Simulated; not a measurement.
# I(V) of Ta(110) / 5.25 Å vacuum / Ta(110), part 2 of 2

Aim: the current through Ta(110) / 5.25 Å vacuum / Ta(110) against voltage, with the density solved under bias.

unnamed code; plane-wave DFT, PBE, PAW files; density and current solved under bias between two reservoirs (Landauer), atoms on ideal sites.

So far. Step 2 (Under bias): The biased cycles converged, and the potential of a lead differs from one period to the next by at most 78 meV, more than the few hundredths of an eV wanted.

### Step 3. Slope of the curve

This step: plane-wave DFT, PBE, PAW files; density and current solved under bias between two reservoirs (Landauer), differences of the sweep.

dI/dV by differences against bias:

```tsv
bias (V)	dI/dV by differences (G0 a cell)
0.150	0.207
0.450	0.0816
0.800	-0.0223
1.250	-0.0158
1.750	0.0238
```

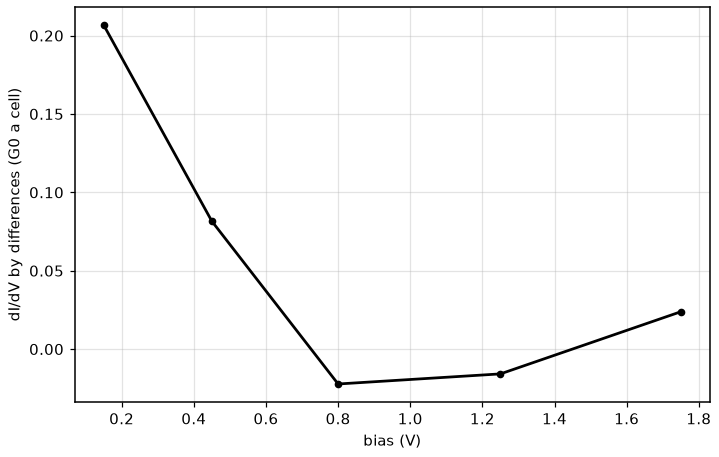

dI/dV by differences against bias.

### Step 4. The same junction, with changed settings

A repeat with a changed input, to see how far the result depends on it.

This step: plane-wave DFT, PBE, PAW files; density and current solved under bias between two reservoirs (Landauer), atoms on ideal sites; changed: output.current_voltage.kmesh = [12, 12].

Contents of input.yaml:

```yaml
crystal:
  lattice:
    - [1.65128, -2.3352625713, 0.0]
    - [1.65128, 2.3352625713, 0.0]
    - [0.0, 0.0, 65.9552514255]
  atoms:
    - { symbol: Ta, position: [0.0, 0.0, 0.1061325649] }
    - { symbol: Ta, position: [0.5, 0.5, 0.1415393372] }
    - { symbol: Ta, position: [0.0, 0.0, 0.1769461095] }
    - { symbol: Ta, position: [0.5, 0.5, 0.2123528819] }
    - { symbol: Ta, position: [0.0, 0.0, 0.2477596542] }
    - { symbol: Ta, position: [0.5, 0.5, 0.2831664265] }
    - { symbol: Ta, position: [0.0, 0.0, 0.3185731989] }
    - { symbol: Ta, position: [0.5, 0.5, 0.3539799712] }
    - { symbol: Ta, position: [0.0, 0.0, 0.3893867435] }
    - { symbol: Ta, position: [0.5, 0.5, 0.4247935158] }
    - { symbol: Ta, position: [0.0, 0.0, 0.4602002882] }
    - { symbol: Ta, position: [0.0, 0.0, 0.5397997118] }
    - { symbol: Ta, position: [0.5, 0.5, 0.5752064842] }
    - { symbol: Ta, position: [0.0, 0.0, 0.6106132565] }
    - { symbol: Ta, position: [0.5, 0.5, 0.6460200288] }
    - { symbol: Ta, position: [0.0, 0.0, 0.6814268011] }
    - { symbol: Ta, position: [0.5, 0.5, 0.7168335735] }
    - { symbol: Ta, position: [0.0, 0.0, 0.7522403458] }
    - { symbol: Ta, position: [0.5, 0.5, 0.7876471181] }
    - { symbol: Ta, position: [0.0, 0.0, 0.8230538905] }
    - { symbol: Ta, position: [0.5, 0.5, 0.8584606628] }
    - { symbol: Ta, position: [0.0, 0.0, 0.8938674351] }
kpoints:
  mp_grid: { grid: [7, 7, 1] }
hamiltonian:
  xc: pbe
scf:
  occupations: { method: fermi_dirac, width: 0.1 }
  max_iter: 80
output:
  current_voltage:
    leads: [[4, 6], [15, 17]]
    bias: [0.3, 0.6, 1.0, 1.5, 2.0]
    kmesh: [12, 12]
    de: 0.036
    electrode_ends: [10, 11]
  write_potential: true
  write_density: true
  volumetric_format: npy
```

The run is started by

```sh
> dft run input.yaml --threads 4 --pin off --max-ram 15360MiB --backend cpu --events-out ev --progress --plain --runs-dir out
```

Numbers of over 12 decimals in the logs are rounded to 6 here.

What it wrote:

```text
[...]
Crystal: 22 atoms, lattice volume = 508.670 Å³
Basis set: ecut = 420 eV, 9979 PW (Γ)
Bands: 172, of which v1, the nominal top of the filled ones, is band 143 counted from 1 (142 counted from 0)
Symmetry: 8 space group operations
[...]
k-points: 16 of 49
[...]
SCF iter   1: F=—  HF=-218506.405733 eV  |F-HF|=—  |Δ(HF+E_count)|=         —  Δρ=1.57e-2  dr2=1.42e2  ethr=1.77e-3  ⟨swp⟩=8.2  Hψ=12543  notcnv=0  defer=24
[...]
SCF iter   8: F=-218505.639998 eV  HF=-218505.639998 eV  |F-HF|=1.57e-8  |Δ(HF+E_count)|=   3.29e-8  Δρ=1.78e-6  dr2=4.25e-8  ethr=3.50e-11  ⟨swp⟩=15.2  Hψ=9979  notcnv=0
SCF 1 converged in 8 iterations: F = -218505.639998 eV  dr2 = 4.25e-8
[...]
bias +0 V, iteration  1: dr2 2.89e-1 eV, mean Fermi level 13.5833 eV
bias +0 V, iteration  2: dr2 1.05e-3 eV, mean Fermi level 13.5838 eV
bias +0 V, iteration  3: dr2 3.12e-4 eV, mean Fermi level 13.5839 eV
bias +0 V, iteration  4: dr2 1.18e-5 eV, mean Fermi level 13.5841 eV
bias +0 V, iteration  5: dr2 9.03e-7 eV, mean Fermi level 13.5842 eV
bias +0 V, iteration  6: dr2 6.29e-8 eV, mean Fermi level 13.5842 eV
bias +0.3 V, iteration  1: dr2 2.64e2 eV, mean Fermi level 13.5979 eV
bias +0.3 V, iteration  2: dr2 2.29e1 eV, mean Fermi level 13.5856 eV
bias +0.3 V, iteration  3: dr2 3.83e-1 eV, mean Fermi level 13.5848 eV
bias +0.3 V, iteration  4: dr2 3.17e-3 eV, mean Fermi level 13.5844 eV
bias +0.3 V, iteration  5: dr2 5.79e-5 eV, mean Fermi level 13.5844 eV
bias +0.3 V, iteration  6: dr2 4.74e-6 eV, mean Fermi level 13.5844 eV
bias +0.3 V, iteration  7: dr2 6.79e-7 eV, mean Fermi level 13.5844 eV
bias +0.3 V, iteration  8: dr2 3.84e-8 eV, mean Fermi level 13.5844 eV
bias +0.6 V, iteration  1: dr2 4.49e-1 eV, mean Fermi level 13.5839 eV
bias +0.6 V, iteration  2: dr2 4.78e-2 eV, mean Fermi level 13.5831 eV
bias +0.6 V, iteration  3: dr2 1.45e-3 eV, mean Fermi level 13.5830 eV
bias +0.6 V, iteration  4: dr2 1.61e-4 eV, mean Fermi level 13.5830 eV
bias +0.6 V, iteration  5: dr2 3.95e-6 eV, mean Fermi level 13.5830 eV
bias +0.6 V, iteration  6: dr2 1.15e-6 eV, mean Fermi level 13.5830 eV
bias +0.6 V, iteration  7: dr2 1.33e-7 eV, mean Fermi level 13.5830 eV
bias +0.6 V, iteration  8: dr2 1.99e-8 eV, mean Fermi level 13.5830 eV
bias +1 V, iteration  1: dr2 2.69e0 eV, mean Fermi level 13.5821 eV
bias +1 V, iteration  2: dr2 2.56e-1 eV, mean Fermi level 13.5802 eV
bias +1 V, iteration  3: dr2 5.62e-2 eV, mean Fermi level 13.5815 eV
bias +1 V, iteration  4: dr2 1.97e-2 eV, mean Fermi level 13.5814 eV
bias +1 V, iteration  5: dr2 7.91e-4 eV, mean Fermi level 13.5814 eV
bias +1 V, iteration  6: dr2 6.57e-5 eV, mean Fermi level 13.5814 eV
bias +1 V, iteration  7: dr2 4.65e-5 eV, mean Fermi level 13.5813 eV
bias +1 V, iteration  8: dr2 2.72e-6 eV, mean Fermi level 13.5813 eV
bias +1 V, iteration  9: dr2 7.32e-7 eV, mean Fermi level 13.5813 eV
bias +1 V, iteration 10: dr2 1.73e-7 eV, mean Fermi level 13.5813 eV
bias +1 V, iteration 11: dr2 1.13e-8 eV, mean Fermi level 13.5813 eV
bias +1.5 V, iteration  1: dr2 3.55e-1 eV, mean Fermi level 13.5755 eV
bias +1.5 V, iteration  2: dr2 1.93e-1 eV, mean Fermi level 13.5766 eV
bias +1.5 V, iteration  3: dr2 6.70e-2 eV, mean Fermi level 13.5769 eV
bias +1.5 V, iteration  4: dr2 1.78e-2 eV, mean Fermi level 13.5773 eV
bias +1.5 V, iteration  5: dr2 6.43e-3 eV, mean Fermi level 13.5775 eV
bias +1.5 V, iteration  6: dr2 1.76e-3 eV, mean Fermi level 13.5771 eV
bias +1.5 V, iteration  7: dr2 7.10e-5 eV, mean Fermi level 13.5772 eV
[...]
bias +2 V, iteration  1: dr2 1.69e0 eV, mean Fermi level 13.5847 eV
bias +2 V, iteration  2: dr2 2.47e-1 eV, mean Fermi level 13.5842 eV
bias +2 V, iteration  3: dr2 2.93e-2 eV, mean Fermi level 13.5845 eV
bias +2 V, iteration  4: dr2 5.48e-3 eV, mean Fermi level 13.5845 eV
bias +2 V, iteration  5: dr2 1.52e-3 eV, mean Fermi level 13.5846 eV
bias +2 V, iteration  6: dr2 5.06e-4 eV, mean Fermi level 13.5846 eV
bias +2 V, iteration  7: dr2 6.05e-5 eV, mean Fermi level 13.5845 eV
bias +2 V, iteration  8: dr2 2.70e-5 eV, mean Fermi level 13.5845 eV
bias +2 V, iteration  9: dr2 1.44e-5 eV, mean Fermi level 13.5846 eV
bias +2 V, iteration 10: dr2 1.00e-6 eV, mean Fermi level 13.5846 eV
bias +2 V, iteration 11: dr2 2.09e-7 eV, mean Fermi level 13.5846 eV
bias +2 V, iteration 12: dr2 7.76e-8 eV, mean Fermi level 13.5846 eV
transmission: 184 of 1806 steps passed
transmission: 362 of 1806 steps passed
[...]
transmission: 1806 of 1806 steps passed
[...]
SCF converged after 8 iterations
Free energy (F): -218505.639998 eV
[...]
Internal energy: -218504.758895 eV  (E = F + TS)
E sigma→0 (E₀):  -218505.199447 eV
Entropy (-TS):   -0.881102 eV (-40.050 meV/atom)
Fermi energy:    13.576978 eV
[...]
--- Band table (eV; the first three rows and the last of 16) ---
  k-point 0: bands = [... 139 lower, 13.9525, 14.1074, 14.1084, 14.1285, 14.1285, 14.1660, 14.2529, 14.2578, ... 25 higher]
  k-point 1: bands = [... 139 lower, 13.6192, 13.6194, 13.7162, 13.7977, 13.8067, 13.8609, 13.8649, 13.8802, ... 25 higher]
  k-point 2: bands = [... 139 lower, 13.1577, 13.1815, 13.1952, 13.2154, 13.2334, 13.2482, 13.2664, 13.3101, ... 25 higher]
  k-point 15: bands = [... 139 lower, 14.3136, 14.8199, 14.8232, 14.8850, 15.0337, 15.0392, 15.1442, 15.5380, ... 25 higher]
--- Current–voltage curve ---
[...]
electrodes : end at 30.35 and 35.60 Å
  density    : 301 bands, filled at a thermal energy of 1.000e-1 eV; current at 300 K
[...]
At 0 V the conductance is 2.3029e-5 S, 2.9859e14 S/m².
```

The job ended after 31 min (4 threads of Arm Neoverse V1, shared host; peak memory 5 GiB; 1.8 h of CPU time).

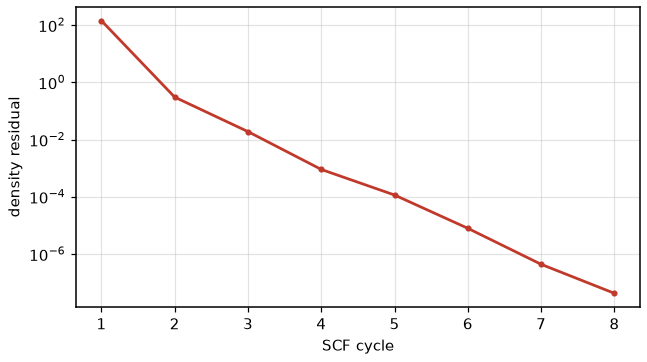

Residual by cycle in this run.

The run finished with changed settings (output.current_voltage.kmesh = [12, 12]); it serves as a test.

Side by side:

```tsv
quantity	this run	sound run	difference
conductance at 0 V (S/m²)	2.986e14	2.756e14	2.3e13
conductance at 0 V per cell (G₀)	0.29722	0.27434	0.0229
current at 0.3 V (A)	5.415e-6	4.806e-6	6.1e-7
current at 0.6 V (A)	6.671e-6	6.702e-6	-3.2e-8
current at 1 V (A)	6.151e-6	6.013e-6	1.4e-7
current at 1.5 V (A)	5.746e-6	5.400e-6	3.5e-7
current at 2 V (A)	5.808e-6	6.323e-6	-5.1e-7
I/V at the lowest positive bias, per cell (G₀)	0.23295	0.20677	0.0262
```

The two runs differ clearly in the current at 0.3 V: 5.4e-6 A against 4.8e-6 A.

### Step 5. Outcome

```json
{"conductance at 0 V": "2.8e14 S/m²", "current density at 0.3 V": "6.23e13 A/m²", "current density at 0.6 V": "8.69e13 A/m²", "current density at 1 V": "7.80e13 A/m²", "current density at 1.5 V": "7.00e13 A/m²", "current density at 2 V": "8.20e13 A/m²", "voltage drop at 2 V": "1.92 V"}
```

**Reading.** The junction passes 8.2e13 A/m² at 2 V and has a conductance of 2.8e14 S/m² at 0 V. With 0.27 G0 per surface cell the junction lies between tunnelling and contact. 96.0 % of the bias falls between the cuts in the two leads at 2 V, the rest at the reservoirs. I/V changes by a factor of 0.20 from 0.3 to 2 V: the curve is sublinear. I/V reads 1, 0.70, 0.38, 0.22 and 0.20 of its value at 0.3 V along the sweep, and the conductance at 0 V is 1.3 of it. The current falls between 0.6 and 1.5 V, a negative differential conductance; with so few voltages its onset is rough. The conductance at 0 V is 1.3 times I/V at 0.3 V: the 0 V transmission averaged over ±0.15 eV is 0.27; the step from there to 0.21 is the change of the transmission under bias. At such a bias the atoms are still frozen at their places and the functional is that of the ground state; both are approximations. The leads' potential fails to repeat by up to 78 meV, more than the few hundredths of an eV wanted. On every other k-point the current differs by up to 21 % (at 1.5 V), so the mesh isn't converged. Spin-orbit coupling is left out, which matters for Ta.

[Logs are printed without paths, hosts, clocks, repeated set-up lines and the standing remarks that a program may print on its own settings, such as how far it seeks lower states.]

[Hosts, paths, dates, database ids (printed as entryN), source tags and the programs' standing remarks are cut or masked in the printed files.]
